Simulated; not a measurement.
Run report: CH₆OSn, molecular dynamics (part 1 of 4)

- system: CH₆OSn
- method: RKS CAM-B3LYP/def2-SVP

It belongs to a series of runs on one base structure; here: dynamics from the start. Figures and captions count atoms from 1; the log counts them from 0 in places.

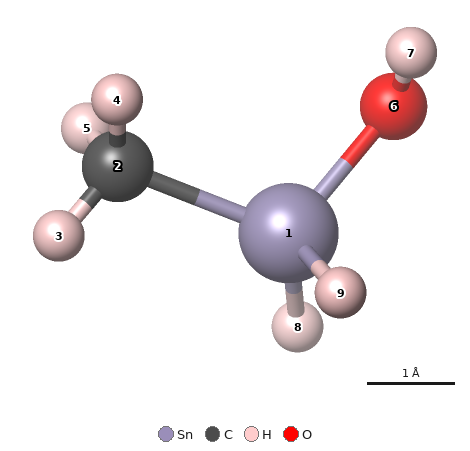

Figure 1. The starting structure (ball-and-stick view, seen on its broad side; atoms are numbered from 1 in the order of the input). Sticks mark near contacts.

## Input file
```yaml
crystal:
  periodic: [false, false, false]
  atoms:
    - { symbol: Sn, position_ang: [-0.0831, -0.05066, 0.001297] }
    - { symbol: C, position_ang: [0.00583, -0.022209, 2.144823] }
    - { symbol: H, position_ang: [-1.00872, -0.073261, 2.564934] }
    - { symbol: H, position_ang: [0.584073, -0.878722, 2.517655] }
    - { symbol: H, position_ang: [0.484849, 0.905775, 2.484838] }
    - { symbol: O, position_ang: [1.759108, 0.060256, -0.740962] }
    - { symbol: H, position_ang: [2.274517, -0.746604, -0.625877] }
    - { symbol: H, position_ang: [-0.824724, 1.345882, -0.640545] }
    - { symbol: H, position_ang: [-0.817934, -1.492558, -0.575463] }
basis:
  gaussian: { orbitals: def2-SVP }
hamiltonian:
  xc: cam_b3lyp
md:
  timestep: 0.5
  n_steps: 500
  ensemble: nve
  temperature: 2000.0
  initial_velocities: maxwell_boltzmann
  seed: 606044
  masses: [{ species: H, mass: 2.014 }]
```

Command:
```bash
dft run input.yaml --threads 4 --pin off --max-ram 5120MiB --backend cpu --events-out ev --progress --plain --runs-dir out
```

## Log
```
Engine: dft, x86_64-unknown-linux-gnu
Functional definition: CAM-B3LYP
  parameter alpha = 0.19
  parameter beta = 0.46
  parameter omega = 0.33/bohr
  parameter ac = 0.81
  exchange = (1 - alpha - beta)*b88_x + beta*b88_x_sr(omega) + alpha*exact_x + beta*exact_x_lr(omega)
  correlation = (1 - ac)*vwn5_c + ac*lyp_c
996 factors; integrals over basis functions are off by at most 3.3e-4 eV
302 factors; integrals over basis functions are off by at most 9.2e-7 eV
mean field evaluation 1: about -9001.4049 eV, gradient 6.0e1 eV
mean field evaluation 2: about -8995.2441 eV, gradient 8.3e1 eV
mean field evaluation 4: about -9008.5719 eV, gradient 3.0e0 eV
mean field evaluation 8: about -9008.6105 eV, gradient 5.2e-2 eV
mean field evaluation 16: about -9008.6105 eV, gradient 3.6e-5 eV
mean field -9008.61050270 eV, -331.0603297187 hartree, gradient 3.6e-5 eV, S^2 0.000000; 0 other end points of the search recorded, 0 dependent functions left out
the calculation of the forces begins
reference -9008.61062545 eV, -331.0603342296 hartree; 21, 21 occupied and 63, 63 virtual orbitals, 996 factors
md step     0: t =     0.00 fs  T =  2000.0 K  F+E_penalty+E_count = -9008.61050270 eV  E_kin = 1.809640 eV  conserved = -9006.80086271 eV  (26 SCF iters)
these checks for a lower state are left out or cut short: starts, cluster_reference, orbital_swaps, neighbouring_geometries, increment
996 factors; integrals over basis functions are off by at most 3.2e-4 eV
302 factors; integrals over basis functions are off by at most 9.2e-7 eV
mean field -9008.60077704 eV, -331.0599723072 hartree, gradient 1.4e-5 eV, S^2 0.000000; 0 other end points of the search recorded, 0 dependent functions left out
the calculation of the forces begins
reference -9008.60089951 eV, -331.0599768078 hartree; 21, 21 occupied and 63, 63 virtual orbitals, 996 factors
md step     1: t =     0.50 fs  T =  1989.3 K  F+E_penalty+E_count = -9008.60077704 eV  E_kin = 1.799934 eV  conserved = -9006.80084307 eV  (30 SCF iters)
[... from here on the SCF iterations and repeated set-up lines of each step are left out, up to the last step ...]
md step     2: t =     1.00 fs  T =  1957.9 K  F+E_penalty+E_count = -9008.57228408 eV  E_kin = 1.771582 eV  conserved = -9006.80070203 eV  (29 SCF iters)
md step     3: t =     1.50 fs  T =  1908.6 K  F+E_penalty+E_count = -9008.52737589 eV  E_kin = 1.726909 eV  conserved = -9006.80046736 eV  (31 SCF iters)
md step     4: t =     2.00 fs  T =  1845.3 K  F+E_penalty+E_count = -9008.46985182 eV  E_kin = 1.669668 eV  conserved = -9006.80018346 eV  (30 SCF iters)
md step     5: t =     2.50 fs  T =  1773.1 K  F+E_penalty+E_count = -9008.40427639 eV  E_kin = 1.604378 eV  conserved = -9006.79989864 eV  (30 SCF iters)
md step     6: t =     3.00 fs  T =  1697.1 K  F+E_penalty+E_count = -9008.33523306 eV  E_kin = 1.535580 eV  conserved = -9006.79965298 eV  (30 SCF iters)
md step     7: t =     3.50 fs  T =  1621.6 K  F+E_penalty+E_count = -9008.26669785 eV  E_kin = 1.467227 eV  conserved = -9006.79947055 eV  (31 SCF iters)
md step     8: t =     4.00 fs  T =  1549.8 K  F+E_penalty+E_count = -9008.20165776 eV  E_kin = 1.402301 eV  conserved = -9006.79935691 eV  (30 SCF iters)
md step     9: t =     4.50 fs  T =  1483.9 K  F+E_penalty+E_count = -9008.14200993 eV  E_kin = 1.342707 eV  conserved = -9006.79930313 eV  (31 SCF iters)
md step    10: t =     5.00 fs  T =  1425.0 K  F+E_penalty+E_count = -9008.08868506 eV  E_kin = 1.289392 eV  conserved = -9006.79929311 eV  (31 SCF iters)
md step    11: t =     5.50 fs  T =  1373.3 K  F+E_penalty+E_count = -9008.04188620 eV  E_kin = 1.242575 eV  conserved = -9006.79931149 eV  (31 SCF iters)
md step    12: t =     6.00 fs  T =  1328.4 K  F+E_penalty+E_count = -9008.00133021 eV  E_kin = 1.201983 eV  conserved = -9006.79934701 eV  (31 SCF iters)
md step    13: t =     6.50 fs  T =  1289.8 K  F+E_penalty+E_count = -9007.96642730 eV  E_kin = 1.167033 eV  conserved = -9006.79939437 eV  (30 SCF iters)
md step    14: t =     7.00 fs  T =  1256.5 K  F+E_penalty+E_count = -9007.93638338 eV  E_kin = 1.136933 eV  conserved = -9006.79945072 eV  (31 SCF iters)
md step    15: t =     7.50 fs  T =  1227.6 K  F+E_penalty+E_count = -9007.91026530 eV  E_kin = 1.110754 eV  conserved = -9006.79951167 eV  (30 SCF iters)
md step    16: t =     8.00 fs  T =  1201.9 K  F+E_penalty+E_count = -9007.88708543 eV  E_kin = 1.087517 eV  conserved = -9006.79956856 eV  (30 SCF iters)
md step    17: t =     8.50 fs  T =  1178.5 K  F+E_penalty+E_count = -9007.86595103 eV  E_kin = 1.066344 eV  conserved = -9006.79960684 eV  (27 SCF iters)
md step    18: t =     9.00 fs  T =  1156.8 K  F+E_penalty+E_count = -9007.84629196 eV  E_kin = 1.046683 eV  conserved = -9006.79960886 eV  (31 SCF iters)
md step    19: t =     9.50 fs  T =  1136.8 K  F+E_penalty+E_count = -9007.82812609 eV  E_kin = 1.028566 eV  conserved = -9006.79956009 eV  (30 SCF iters)
md step    20: t =    10.00 fs  T =  1119.4 K  F+E_penalty+E_count = -9007.81227051 eV  E_kin = 1.012814 eV  conserved = -9006.79945659 eV  (30 SCF iters)
md step    21: t =    10.50 fs  T =  1106.4 K  F+E_penalty+E_count = -9007.80037970 eV  E_kin = 1.001067 eV  conserved = -9006.79931247 eV  (29 SCF iters)
md step    22: t =    11.00 fs  T =  1100.3 K  F+E_penalty+E_count = -9007.79470551 eV  E_kin = 0.995543 eV  conserved = -9006.79916231 eV  (31 SCF iters)
md step    23: t =    11.50 fs  T =  1103.5 K  F+E_penalty+E_count = -9007.79755278 eV  E_kin = 0.998498 eV  conserved = -9006.79905472 eV  (30 SCF iters)
md step    24: t =    12.00 fs  T =  1117.9 K  F+E_penalty+E_count = -9007.81053044 eV  E_kin = 1.011492 eV  conserved = -9006.79903796 eV  (31 SCF iters)
md step    25: t =    12.50 fs  T =  1143.5 K  F+E_penalty+E_count = -9007.83381854 eV  E_kin = 1.034677 eV  conserved = -9006.79914194 eV  (31 SCF iters)
md step    26: t =    13.00 fs  T =  1178.5 K  F+E_penalty+E_count = -9007.86571933 eV  E_kin = 1.066355 eV  conserved = -9006.79936469 eV  (30 SCF iters)
md step    27: t =    13.50 fs  T =  1219.0 K  F+E_penalty+E_count = -9007.90269131 eV  E_kin = 1.103021 eV  conserved = -9006.79967062 eV  (30 SCF iters)
md step    28: t =    14.00 fs  T =  1259.8 K  F+E_penalty+E_count = -9007.93989641 eV  E_kin = 1.139896 eV  conserved = -9006.80000030 eV  (31 SCF iters)
md step    29: t =    14.50 fs  T =  1295.1 K  F+E_penalty+E_count = -9007.97210907 eV  E_kin = 1.171820 eV  conserved = -9006.80028883 eV  (30 SCF iters)
md step    30: t =    15.00 fs  T =  1319.9 K  F+E_penalty+E_count = -9007.99471816 eV  E_kin = 1.194234 eV  conserved = -9006.80048372 eV  (31 SCF iters)
md step    31: t =    15.50 fs  T =  1330.6 K  F+E_penalty+E_count = -9008.00454917 eV  E_kin = 1.203992 eV  conserved = -9006.80055673 eV  (30 SCF iters)
md step    32: t =    16.00 fs  T =  1326.0 K  F+E_penalty+E_count = -9008.00032089 eV  E_kin = 1.199813 eV  conserved = -9006.80050763 eV  (31 SCF iters)
md step    33: t =    16.50 fs  T =  1306.7 K  F+E_penalty+E_count = -9007.98267717 eV  E_kin = 1.182318 eV  conserved = -9006.80035919 eV  (31 SCF iters)
md step    34: t =    17.00 fs  T =  1275.1 K  F+E_penalty+E_count = -9007.95385710 eV  E_kin = 1.153709 eV  conserved = -9006.80014853 eV  (30 SCF iters)
md step    35: t =    17.50 fs  T =  1234.7 K  F+E_penalty+E_count = -9007.91713950 eV  E_kin = 1.117224 eV  conserved = -9006.79991524 eV  (27 SCF iters)
md step    36: t =    18.00 fs  T =  1189.8 K  F+E_penalty+E_count = -9007.87622846 eV  E_kin = 1.076535 eV  conserved = -9006.79969334 eV  (31 SCF iters)
md step    37: t =    18.50 fs  T =  1144.1 K  F+E_penalty+E_count = -9007.83471310 eV  E_kin = 1.035207 eV  conserved = -9006.79950605 eV  (31 SCF iters)
md step    38: t =    19.00 fs  T =  1101.1 K  F+E_penalty+E_count = -9007.79568107 eV  E_kin = 0.996316 eV  conserved = -9006.79936551 eV  (30 SCF iters)
md step    39: t =    19.50 fs  T =  1063.4 K  F+E_penalty+E_count = -9007.76149887 eV  E_kin = 0.962224 eV  conserved = -9006.79927528 eV  (30 SCF iters)
md step    40: t =    20.00 fs  T =  1032.8 K  F+E_penalty+E_count = -9007.73372796 eV  E_kin = 0.934494 eV  conserved = -9006.79923379 eV  (30 SCF iters)
md step    41: t =    20.50 fs  T =  1010.0 K  F+E_penalty+E_count = -9007.71313000 eV  E_kin = 0.913893 eV  conserved = -9006.79923658 eV  (30 SCF iters)
md step    42: t =    21.00 fs  T =   995.2 K  F+E_penalty+E_count = -9007.69972702 eV  E_kin = 0.900449 eV  conserved = -9006.79927784 eV  (31 SCF iters)
md step    43: t =    21.50 fs  T =   987.5 K  F+E_penalty+E_count = -9007.69290015 eV  E_kin = 0.893551 eV  conserved = -9006.79934907 eV  (31 SCF iters)
md step    44: t =    22.00 fs  T =   985.9 K  F+E_penalty+E_count = -9007.69153352 eV  E_kin = 0.892095 eV  conserved = -9006.79943842 eV  (31 SCF iters)
md step    45: t =    22.50 fs  T =   988.8 K  F+E_penalty+E_count = -9007.69421154 eV  E_kin = 0.894681 eV  conserved = -9006.79953077 eV  (31 SCF iters)
md step    46: t =    23.00 fs  T =   994.5 K  F+E_penalty+E_count = -9007.69946906 eV  E_kin = 0.899861 eV  conserved = -9006.79960839 eV  (31 SCF iters)
md step    47: t =    23.50 fs  T =  1001.8 K  F+E_penalty+E_count = -9007.70607657 eV  E_kin = 0.906423 eV  conserved = -9006.79965335 eV  (31 SCF iters)
md step    48: t =    24.00 fs  T =  1009.8 K  F+E_penalty+E_count = -9007.71331767 eV  E_kin = 0.913665 eV  conserved = -9006.79965259 eV  (30 SCF iters)
md step    49: t =    24.50 fs  T =  1018.5 K  F+E_penalty+E_count = -9007.72119008 eV  E_kin = 0.921588 eV  conserved = -9006.79960180 eV  (31 SCF iters)
md step    50: t =    25.00 fs  T =  1028.9 K  F+E_penalty+E_count = -9007.73045749 eV  E_kin = 0.930946 eV  conserved = -9006.79951114 eV  (31 SCF iters)
md step    51: t =    25.50 fs  T =  1042.3 K  F+E_penalty+E_count = -9007.74248319 eV  E_kin = 0.943077 eV  conserved = -9006.79940621 eV  (31 SCF iters)
md step    52: t =    26.00 fs  T =  1060.4 K  F+E_penalty+E_count = -9007.75882950 eV  E_kin = 0.959505 eV  conserved = -9006.79932488 eV  (30 SCF iters)
md step    53: t =    26.50 fs  T =  1084.6 K  F+E_penalty+E_count = -9007.78068394 eV  E_kin = 0.981377 eV  conserved = -9006.79930687 eV  (28 SCF iters)
md step    54: t =    27.00 fs  T =  1115.0 K  F+E_penalty+E_count = -9007.80827109 eV  E_kin = 1.008892 eV  conserved = -9006.79937911 eV  (31 SCF iters)
md step    55: t =    27.50 fs  T =  1150.4 K  F+E_penalty+E_count = -9007.84047038 eV  E_kin = 1.040929 eV  conserved = -9006.79954155 eV  (31 SCF iters)
md step    56: t =    28.00 fs  T =  1188.2 K  F+E_penalty+E_count = -9007.87483973 eV  E_kin = 1.075077 eV  conserved = -9006.79976264 eV  (31 SCF iters)
md step    57: t =    28.50 fs  T =  1224.7 K  F+E_penalty+E_count = -9007.90810841 eV  E_kin = 1.108121 eV  conserved = -9006.79998728 eV  (31 SCF iters)
md step    58: t =    29.00 fs  T =  1256.4 K  F+E_penalty+E_count = -9007.93700574 eV  E_kin = 1.136848 eV  conserved = -9006.80015746 eV  (31 SCF iters)
md step    59: t =    29.50 fs  T =  1280.8 K  F+E_penalty+E_count = -9007.95911838 eV  E_kin = 1.158882 eV  conserved = -9006.80023621 eV  (31 SCF iters)
md step    60: t =    30.00 fs  T =  1296.6 K  F+E_penalty+E_count = -9007.97342899 eV  E_kin = 1.173207 eV  conserved = -9006.80022224 eV  (31 SCF iters)
md step    61: t =    30.50 fs  T =  1304.3 K  F+E_penalty+E_count = -9007.98032194 eV  E_kin = 1.180173 eV  conserved = -9006.80014845 eV  (31 SCF iters)
md step    62: t =    31.00 fs  T =  1305.3 K  F+E_penalty+E_count = -9007.98108536 eV  E_kin = 1.181022 eV  conserved = -9006.80006314 eV  (31 SCF iters)
md step    63: t =    31.50 fs  T =  1301.0 K  F+E_penalty+E_count = -9007.97717840 eV  E_kin = 1.177171 eV  conserved = -9006.80000704 eV  (31 SCF iters)
md step    64: t =    32.00 fs  T =  1292.7 K  F+E_penalty+E_count = -9007.96961609 eV  E_kin = 1.169621 eV  conserved = -9006.79999536 eV  (31 SCF iters)
md step    65: t =    32.50 fs  T =  1280.6 K  F+E_penalty+E_count = -9007.95873083 eV  E_kin = 1.158715 eV  conserved = -9006.80001545 eV  (31 SCF iters)
md step    66: t =    33.00 fs  T =  1264.7 K  F+E_penalty+E_count = -9007.94434536 eV  E_kin = 1.144307 eV  conserved = -9006.80003870 eV  (30 SCF iters)
md step    67: t =    33.50 fs  T =  1244.6 K  F+E_penalty+E_count = -9007.92619034 eV  E_kin = 1.126153 eV  conserved = -9006.80003715 eV  (31 SCF iters)
md step    68: t =    34.00 fs  T =  1220.5 K  F+E_penalty+E_count = -9007.90432429 eV  E_kin = 1.104329 eV  conserved = -9006.79999521 eV  (31 SCF iters)
md step    69: t =    34.50 fs  T =  1193.0 K  F+E_penalty+E_count = -9007.87937453 eV  E_kin = 1.079460 eV  conserved = -9006.79991448 eV  (31 SCF iters)
md step    70: t =    35.00 fs  T =  1163.5 K  F+E_penalty+E_count = -9007.85253110 eV  E_kin = 1.052722 eV  conserved = -9006.79980924 eV  (31 SCF iters)
md step    71: t =    35.50 fs  T =  1133.5 K  F+E_penalty+E_count = -9007.82533782 eV  E_kin = 1.025636 eV  conserved = -9006.79970136 eV  (31 SCF iters)
md step    72: t =    36.00 fs  T =  1104.9 K  F+E_penalty+E_count = -9007.79936684 eV  E_kin = 0.999753 eV  conserved = -9006.79961350 eV  (28 SCF iters)
md step    73: t =    36.50 fs  T =  1079.0 K  F+E_penalty+E_count = -9007.77587596 eV  E_kin = 0.976312 eV  conserved = -9006.79956399 eV  (31 SCF iters)
md step    74: t =    37.00 fs  T =  1056.5 K  F+E_penalty+E_count = -9007.75553139 eV  E_kin = 0.955969 eV  conserved = -9006.79956277 eV  (31 SCF iters)
md step    75: t =    37.50 fs  T =  1037.4 K  F+E_penalty+E_count = -9007.73825937 eV  E_kin = 0.938651 eV  conserved = -9006.79960861 eV  (31 SCF iters)
md step    76: t =    38.00 fs  T =  1020.7 K  F+E_penalty+E_count = -9007.72326888 eV  E_kin = 0.923580 eV  conserved = -9006.79968925 eV  (31 SCF iters)
md step    77: t =    38.50 fs  T =  1005.1 K  F+E_penalty+E_count = -9007.70925179 eV  E_kin = 0.909469 eV  conserved = -9006.79978232 eV  (31 SCF iters)
md step    78: t =    39.00 fs  T =   989.0 K  F+E_penalty+E_count = -9007.69473135 eV  E_kin = 0.894871 eV  conserved = -9006.79986084 eV  (30 SCF iters)
md step    79: t =    39.50 fs  T =   971.0 K  F+E_penalty+E_count = -9007.67847926 eV  E_kin = 0.878579 eV  conserved = -9006.79990069 eV  (30 SCF iters)
md step    80: t =    40.00 fs  T =   950.5 K  F+E_penalty+E_count = -9007.65988907 eV  E_kin = 0.860001 eV  conserved = -9006.79988766 eV  (31 SCF iters)
md step    81: t =    40.50 fs  T =   927.7 K  F+E_penalty+E_count = -9007.63919306 eV  E_kin = 0.839370 eV  conserved = -9006.79982276 eV  (31 SCF iters)
md step    82: t =    41.00 fs  T =   903.7 K  F+E_penalty+E_count = -9007.61744708 eV  E_kin = 0.817726 eV  conserved = -9006.79972145 eV  (31 SCF iters)
md step    83: t =    41.50 fs  T =   880.5 K  F+E_penalty+E_count = -9007.59629263 eV  E_kin = 0.796685 eV  conserved = -9006.79960732 eV  (31 SCF iters)
md step    84: t =    42.00 fs  T =   859.9 K  F+E_penalty+E_count = -9007.57759795 eV  E_kin = 0.778098 eV  conserved = -9006.79950035 eV  (30 SCF iters)
md step    85: t =    42.50 fs  T =   844.1 K  F+E_penalty+E_count = -9007.56314215 eV  E_kin = 0.763734 eV  conserved = -9006.79940837 eV  (30 SCF iters)
md step    86: t =    43.00 fs  T =   834.6 K  F+E_penalty+E_count = -9007.55447123 eV  E_kin = 0.755145 eV  conserved = -9006.79932668 eV  (31 SCF iters)
md step    87: t =    43.50 fs  T =   833.0 K  F+E_penalty+E_count = -9007.55292772 eV  E_kin = 0.753678 eV  conserved = -9006.79924971 eV  (31 SCF iters)
md step    88: t =    44.00 fs  T =   840.5 K  F+E_penalty+E_count = -9007.55969310 eV  E_kin = 0.760506 eV  conserved = -9006.79918709 eV  (31 SCF iters)
md step    89: t =    44.50 fs  T =   858.1 K  F+E_penalty+E_count = -9007.57561907 eV  E_kin = 0.776448 eV  conserved = -9006.79917157 eV  (31 SCF iters)
md step    90: t =    45.00 fs  T =   885.8 K  F+E_penalty+E_count = -9007.60074869 eV  E_kin = 0.801501 eV  conserved = -9006.79924731 eV  (31 SCF iters)
md step    91: t =    45.50 fs  T =   922.0 K  F+E_penalty+E_count = -9007.63370400 eV  E_kin = 0.834263 eV  conserved = -9006.79944137 eV  (27 SCF iters)
md step    92: t =    46.00 fs  T =   963.3 K  F+E_penalty+E_count = -9007.67134214 eV  E_kin = 0.871604 eV  conserved = -9006.79973773 eV  (31 SCF iters)
md step    93: t =    46.50 fs  T =  1004.6 K  F+E_penalty+E_count = -9007.70903894 eV  E_kin = 0.908965 eV  conserved = -9006.80007440 eV  (30 SCF iters)
md step    94: t =    47.00 fs  T =  1040.3 K  F+E_penalty+E_count = -9007.74162795 eV  E_kin = 0.941260 eV  conserved = -9006.80036779 eV  (31 SCF iters)
md step    95: t =    47.50 fs  T =  1065.5 K  F+E_penalty+E_count = -9007.76463996 eV  E_kin = 0.964091 eV  conserved = -9006.80054868 eV  (31 SCF iters)
md step    96: t =    48.00 fs  T =  1077.3 K  F+E_penalty+E_count = -9007.77533076 eV  E_kin = 0.974744 eV  conserved = -9006.80058693 eV  (31 SCF iters)
md step    97: t =    48.50 fs  T =  1075.0 K  F+E_penalty+E_count = -9007.77313756 eV  E_kin = 0.972643 eV  conserved = -9006.80049446 eV  (31 SCF iters)
md step    98: t =    49.00 fs  T =  1060.1 K  F+E_penalty+E_count = -9007.75950978 eV  E_kin = 0.959198 eV  conserved = -9006.80031188 eV  (31 SCF iters)
md step    99: t =    49.50 fs  T =  1035.8 K  F+E_penalty+E_count = -9007.73730693 eV  E_kin = 0.937218 eV  conserved = -9006.80008906 eV  (31 SCF iters)
md step   100: t =    50.00 fs  T =  1005.9 K  F+E_penalty+E_count = -9007.71004609 eV  E_kin = 0.910176 eV  conserved = -9006.79986964 eV  (30 SCF iters)
md step   101: t =    50.50 fs  T =   974.3 K  F+E_penalty+E_count = -9007.68123072 eV  E_kin = 0.881548 eV  conserved = -9006.79968303 eV  (31 SCF iters)
md step   102: t =    51.00 fs  T =   944.2 K  F+E_penalty+E_count = -9007.65388712 eV  E_kin = 0.854343 eV  conserved = -9006.79954388 eV  (31 SCF iters)
md step   103: t =    51.50 fs  T =   918.3 K  F+E_penalty+E_count = -9007.63032914 eV  E_kin = 0.830876 eV  conserved = -9006.79945356 eV  (31 SCF iters)
md step   104: t =    52.00 fs  T =   898.2 K  F+E_penalty+E_count = -9007.61211496 eV  E_kin = 0.812709 eV  conserved = -9006.79940638 eV  (30 SCF iters)
md step   105: t =    52.50 fs  T =   885.0 K  F+E_penalty+E_count = -9007.60012288 eV  E_kin = 0.800730 eV  conserved = -9006.79939298 eV  (30 SCF iters)
md step   106: t =    53.00 fs  T =   878.9 K  F+E_penalty+E_count = -9007.59468466 eV  E_kin = 0.795281 eV  conserved = -9006.79940381 eV  (31 SCF iters)
md step   107: t =    53.50 fs  T =   880.1 K  F+E_penalty+E_count = -9007.59572428 eV  E_kin = 0.796292 eV  conserved = -9006.79943187 eV  (31 SCF iters)
md step   108: t =    54.00 fs  T =   887.9 K  F+E_penalty+E_count = -9007.60286393 eV  E_kin = 0.803390 eV  conserved = -9006.79947365 eV  (31 SCF iters)
md step   109: t =    54.50 fs  T =   901.8 K  F+E_penalty+E_count = -9007.61547331 eV  E_kin = 0.815942 eV  conserved = -9006.79953107 eV  (27 SCF iters)
md step   110: t =    55.00 fs  T =   920.7 K  F+E_penalty+E_count = -9007.63264335 eV  E_kin = 0.833032 eV  conserved = -9006.79961136 eV  (30 SCF iters)
md step   111: t =    55.50 fs  T =   943.1 K  F+E_penalty+E_count = -9007.65308779 eV  E_kin = 0.853364 eV  conserved = -9006.79972385 eV  (31 SCF iters)
md step   112: t =    56.00 fs  T =   967.2 K  F+E_penalty+E_count = -9007.67501614 eV  E_kin = 0.875141 eV  conserved = -9006.79987539 eV  (31 SCF iters)
md step   113: t =    56.50 fs  T =   990.3 K  F+E_penalty+E_count = -9007.69606582 eV  E_kin = 0.896006 eV  conserved = -9006.80006016 eV  (31 SCF iters)
md step   114: t =    57.00 fs  T =  1009.2 K  F+E_penalty+E_count = -9007.71343790 eV  E_kin = 0.913189 eV  conserved = -9006.80024929 eV  (31 SCF iters)
md step   115: t =    57.50 fs  T =  1021.2 K  F+E_penalty+E_count = -9007.72438245 eV  E_kin = 0.923997 eV  conserved = -9006.80038574 eV  (31 SCF iters)
md step   116: t =    58.00 fs  T =  1024.2 K  F+E_penalty+E_count = -9007.72709272 eV  E_kin = 0.926699 eV  conserved = -9006.80039336 eV  (30 SCF iters)
md step   117: t =    58.50 fs  T =  1018.6 K  F+E_penalty+E_count = -9007.72184899 eV  E_kin = 0.921643 eV  conserved = -9006.80020567 eV  (30 SCF iters)
md step   118: t =    59.00 fs  T =  1008.1 K  F+E_penalty+E_count = -9007.71195635 eV  E_kin = 0.912143 eV  conserved = -9006.79981287 eV  (30 SCF iters)
md step   119: t =    59.50 fs  T =   999.6 K  F+E_penalty+E_count = -9007.70379459 eV  E_kin = 0.904495 eV  conserved = -9006.79930001 eV  (31 SCF iters)
```

Run time: the CAM-B3LYP/def2-SVP dynamics run behind this (9 atoms in its input) needed 7.9 min (wall time) on 4 threads of Intel Xeon 6975P-C (Granite Rapids), with a peak memory of 0.23 GiB. The host was shared, and the program was a development build.
